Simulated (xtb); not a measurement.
# CH6INSi (SMILES NC[SiH2]I): GFN2-xTB

Aim: the adiabatic electron affinity of CH6INSi at GFN2-xTB, from 2 runs. 

The calculation is run with xtb 6.7.1.

4 further runs of the same task are left out: 3 that didn't finish, 1 set aside as unsound or not needed.

## (1) The structure to begin with

CH6INSi: 10 atoms, total charge 0, spin state singlet. As SMILES, `NC[SiH2]I`. Geometry: a rough force-field guess. This is one conformer, not always the lowest. The run starts from this shape.

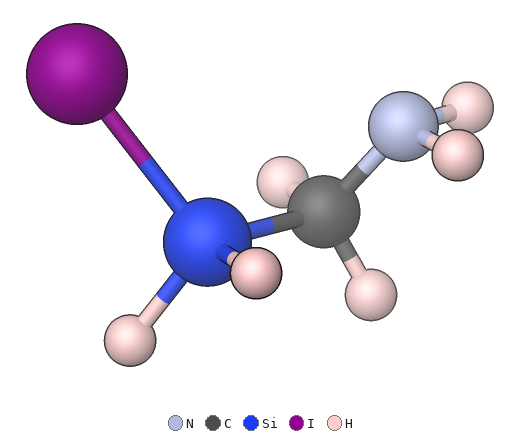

Viewed from a chosen angle; nitrogen light blue, carbon dark grey, silicon blue, iodine purple, hydrogen pink.

## (2) An optimisation with harmonic vibrations at GFN2-xTB

Input file xcontrol:

```
$chrg 0
$spin 0
$end
```

Input file mol.sdf:

```

     RDKit          3D

 10  9  0  0  0  0  0  0  0  0999 V2000
   -1.1184    0.9527   -0.1212 N   0  0  0  0  0  0  0  0  0  0  0  0
   -0.5133   -0.2841   -0.4305 C   0  0  0  0  0  0  0  0  0  0  0  0
    1.1211   -0.4646    0.3961 Si  0  0  0  0  0  4  0  0  0  0  0  0
    0.9578   -0.5925    2.8415 I   0  0  0  0  0  0  0  0  0  0  0  0
   -2.0903    1.0054   -0.5807 H   0  0  0  0  0  0  0  0  0  0  0  0
   -0.6509    1.7858   -0.5584 H   0  0  0  0  0  0  0  0  0  0  0  0
   -1.1410   -1.0946   -0.1086 H   0  0  0  0  0  0  0  0  0  0  0  0
   -0.3458   -0.3522   -1.5206 H   0  0  0  0  0  0  0  0  0  0  0  0
    2.0404    0.7022    0.1179 H   0  0  0  0  0  0  0  0  0  0  0  0
    1.8234   -1.7092   -0.0327 H   0  0  0  0  0  0  0  0  0  0  0  0
  2  1  1  0
  3  2  1  0
  4  3  1  0
  5  1  1  0
  6  1  1  0
  7  2  1  0
  8  2  1  0
  9  3  1  0
 10  3  1  0
M  END
$$$$
```

Run with:

```bash
$ xtb mol.sdf --json --ohess --input xcontrol | tee run.log
```

The log of the run:

```text
* xtb version 6.7.1
[...]
          :  # basis functions                  34          :
[...]
          :  # electrons                        26          :
[...]
          :  Hamiltonian                  GFN2-xTB          :
[...]
          :  net charge                          0          :
          :  unpaired electrons                  0          :
[...]
   *** convergence criteria satisfied after 15 iterations ***
[...]
   *** GEOMETRY OPTIMIZATION CONVERGED AFTER 10 ITERATIONS ***
[...]
   *** convergence criteria satisfied after 3 iterations ***
[...]
         ::                     SUMMARY                     ::
         :::::::::::::::::::::::::::::::::::::::::::::::::::::
         :: total energy             -13.686705899554 Eh    ::
         :: gradient norm              0.000356952858 Eh/a0 ::
         :: HOMO-LUMO gap              4.462941367801 eV    ::
         ::.................................................::
         :: SCC energy               -13.806722572596 Eh    ::
         :: -> isotropic ES            0.027917828097 Eh    ::
         :: -> anisotropic ES         -0.001638732890 Eh    ::
         :: -> anisotropic XC         -0.001268308550 Eh    ::
         :: -> dispersion             -0.006914133670 Eh    ::
         :: repulsion energy           0.120016673042 Eh    ::
         :: add. restraining           0.000000000000 Eh    ::
         :: total charge               0.000000000000 e     ::
         :::::::::::::::::::::::::::::::::::::::::::::::::::::
[...]
        13        2.0000           -0.3795005             -10.3267 (HOMO)
        14                         -0.2154901              -5.8638 (LUMO)
[...]
     #   Z          covCN         q      C6AA      α(0)
     1   7 N        2.658    -0.341    28.787     7.969
     2   6 C        3.630    -0.063    22.135     6.774
     3  14 Si       3.611     0.495    98.068    19.012
     4  53 I        0.865    -0.185   385.563    33.897
     5   1 H        0.860     0.137     1.495     1.915
     6   1 H        0.860     0.129     1.556     1.954
     7   1 H        0.924     0.021     2.715     2.577
     8   1 H        0.923    -0.021     3.459     2.909
     9   1 H        0.920    -0.082     4.987     3.492
    10   1 H        0.920    -0.089     5.183     3.560
[...]
molecular dipole:
                 x           y           z       tot (Debye)
 q only:        0.258       0.011      -0.706
   full:        0.054       0.211      -2.674       6.820
molecular quadrupole (traceless):
[...]
          | TOTAL ENERGY              -13.686705899590 Eh   |
          | TOTAL ENTHALPY            -13.608357336591 Eh   |
          | TOTAL FREE ENERGY         -13.648095919459 Eh   |
          | GRADIENT NORM               0.000356973057 Eh/α |
[...]
```

Standard error:

```text
normal termination of xtb
```

It took 0.29 s on 1 thread of Intel Xeon Platinum 8559C (Emerald Rapids), shared host.

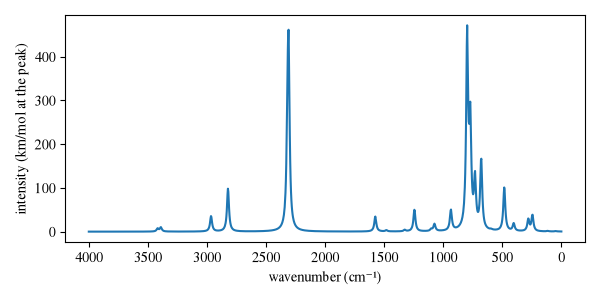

Harmonic infrared spectrum, unscaled, lines broadened by 10 cm⁻¹.

## (3) The doublet anion: a geometry optimisation at GFN2-xTB

Input file mol.json:

```json
{"schema_name": "qcschema_molecule", "schema_version": 2, "symbols": ["N", "C", "Si", "I", "H", "H", "H", "H", "H", "H"], "geometry": [-2.07119652, 1.81268199, -0.16225189, -0.94971966, -0.57421218, -0.94234973, 2.25072051, -0.86018443, 0.65322163, 1.57561585, -1.00635475, 5.2494702, -3.89516018, 1.95150127, -0.73438537, -1.11125345, 3.29046672, -0.91368258, -2.19104296, -2.09245594, -0.29697046, -0.78085373, -0.78276236, -3.00642198, 3.79836841, 1.3661964, 0.18103576, 3.5313879, -3.20144172, -0.02235546], "molecular_charge": -1, "molecular_multiplicity": 2}
```

Run with:

```bash
$ xtb mol.json --opt tight --gfn 2 > xtb.out
```

The log of the run:

```text
* xtb version 6.7.1
[...]
          :  # basis functions                  34          :
[...]
          :  # electrons                        27          :
[...]
          :  Hamiltonian                  GFN2-xTB          :
[...]
          :  net charge                         -1          :
          :  unpaired electrons                  0          :
[...]
   *** convergence criteria satisfied after 15 iterations ***
[...]
   *** GEOMETRY OPTIMIZATION CONVERGED AFTER 81 ITERATIONS ***
[...]
   *** convergence criteria satisfied after 3 iterations ***
[...]
         ::                     SUMMARY                     ::
         :::::::::::::::::::::::::::::::::::::::::::::::::::::
         :: total energy             -13.838966821776 Eh    ::
         :: gradient norm              0.000314056679 Eh/a0 ::
         :: HOMO-LUMO gap              3.082894793992 eV    ::
         ::.................................................::
         :: SCC energy               -13.944809655624 Eh    ::
         :: -> isotropic ES            0.134808501230 Eh    ::
         :: -> anisotropic ES          0.000440774276 Eh    ::
         :: -> anisotropic XC         -0.000695584601 Eh    ::
         :: -> dispersion             -0.007881990582 Eh    ::
         :: repulsion energy           0.105842833847 Eh    ::
         :: add. restraining           0.000000000000 Eh    ::
         :: total charge              -1.000000000000 e     ::
         :::::::::::::::::::::::::::::::::::::::::::::::::::::
[...]
        14        1.0000           -0.1044720              -2.8428 (HOMO)
        15                          0.0088223               0.2401 (LUMO)
[...]
     #   Z          covCN         q      C6AA      α(0)
     1   7 N        2.646    -0.368    29.497     8.066
     2   6 C        3.629    -0.049    21.892     6.738
     3  14 Si       3.190     0.307   148.746    25.718
     4  53 I        0.468    -0.681   414.865    35.201
     5   1 H        0.860     0.095     1.848     2.129
     6   1 H        0.860     0.109     1.719     2.054
     7   1 H        0.924    -0.050     4.100     3.167
     8   1 H        0.924    -0.043     3.926     3.099
     9   1 H        0.911    -0.162     8.331     4.515
    10   1 H        0.917    -0.157     8.033     4.433
[...]
molecular dipole:
                 x           y           z       tot (Debye)
 q only:       -1.113       2.351      -2.810
   full:       -1.822       2.726      -3.897      12.946
molecular quadrupole (traceless):
[...]
          | TOTAL ENERGY              -13.838966821776 Eh   |
          | GRADIENT NORM               0.000314056679 Eh/α |
          | HOMO-LUMO GAP               3.082894793992 eV   |
           -------------------------------------------------
[...]
```

Standard error:

```text
normal termination of xtb
```

It took 0.4 s on 1 thread of Intel Xeon Platinum 8559C (Emerald Rapids), shared host.

The path in brief:

| step | energy from the first frame kept (eV) |
| --- | --- |
| 0 | 0.0000 |
| 4 | -1.0749 |
| 8 | -1.2253 |
| 12 | -1.2977 |
| 16 | -1.3514 |
| 20 | -1.3809 |
| 24 | -1.3920 |
| 28 | -1.3997 |
| 32 | -1.4031 |
| 36 | -1.4046 |
| 40 | -1.4066 |
| 44 | -1.4102 |
| 48 | -1.4150 |
| 52 | -1.4246 |
| 56 | -1.4346 |
| 60 | -1.4414 |
| 64 | -1.4432 |
| 68 | -1.4522 |
| 72 | -1.4537 |
| 76 | -1.4552 |
| 80 | -1.4557 |

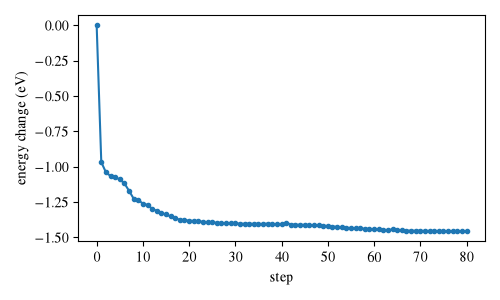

Energy along the run.

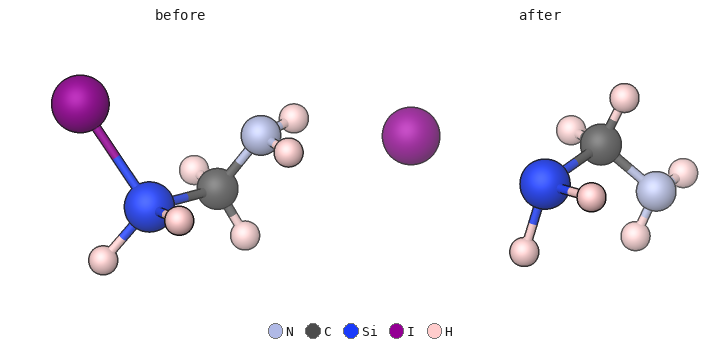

Before and after, at one scale.

After the run. Bond lengths: N1–C2 1.467 Å, C2–Si3 1.901 Å, N1–H5 1.020 Å, N1–H6 1.017 Å, C2–H7 1.094 Å, C2–H8 1.097 Å, Si3–H9 1.488 Å, Si3–H10 1.470 Å. Some angles: N1–C2–Si3 109.7°, N1–C2–H7 107.0°, N1–C2–H8 111.8°, Si3–C2–H7 110.4°, Si3–C2–H8 111.2°, C2–N1–H5 110.3°, C2–N1–H6 108.4°, C2–Si3–H9 104.8°, C2–Si3–H10 108.6°, H7–C2–H8 106.7°. A long bond or contact: Si3–I4 3.120 Å.

## (4) What came out

Level: GFN2-xTB.

| quantity | value |
| --- | --- |
| run 1, GFN2-xTB: total energy at the end | -13.68671 Eh |
| run 1, GFN2-xTB: dipole moment | 6.82 D |
| run 1, GFN2-xTB: HOMO energy | -10.33 eV |
| run 1, GFN2-xTB: LUMO energy | -5.86 eV |
| run 1, GFN2-xTB: HOMO–LUMO gap | 4.46 eV |
| run 1, GFN2-xTB: dispersion energy | -18.15 kJ/mol |
| run 1, GFN2-xTB: mean polarisability (D4 model) | 84.1 bohr³ |
| run 1, GFN2-xTB: lowest harmonic wavenumber | 46 cm⁻¹ |
| run 1, GFN2-xTB: highest harmonic wavenumber | 3417 cm⁻¹ |
| run 1, GFN2-xTB: zero-point energy | 186.0 kJ/mol |
| doublet anion: total energy at the end | -13.83897 Eh |
| doublet anion: HOMO energy (partly filled) | -2.84 eV |
| doublet anion: LUMO energy | 0.24 eV |
| doublet anion: dispersion energy | -20.69 kJ/mol |
| doublet anion: mean polarisability (D4 model) | 95.1 bohr³ |
| adiabatic electron affinity (to the doublet anion, no zero-point term) | 4.143 eV |

xTB total energies overstate such differences by several eV unless an empirical shift is taken off; none is applied here. The adiabatic electron affinity (to the doublet anion, no zero-point term) is 4.14 eV (96 kcal/mol). All 24 modes (run 1, GFN2-xTB) are real, so the shape is a minimum at this level. The optimisation (doublet anion) took 81 steps and changed the energy by -1.456 eV.
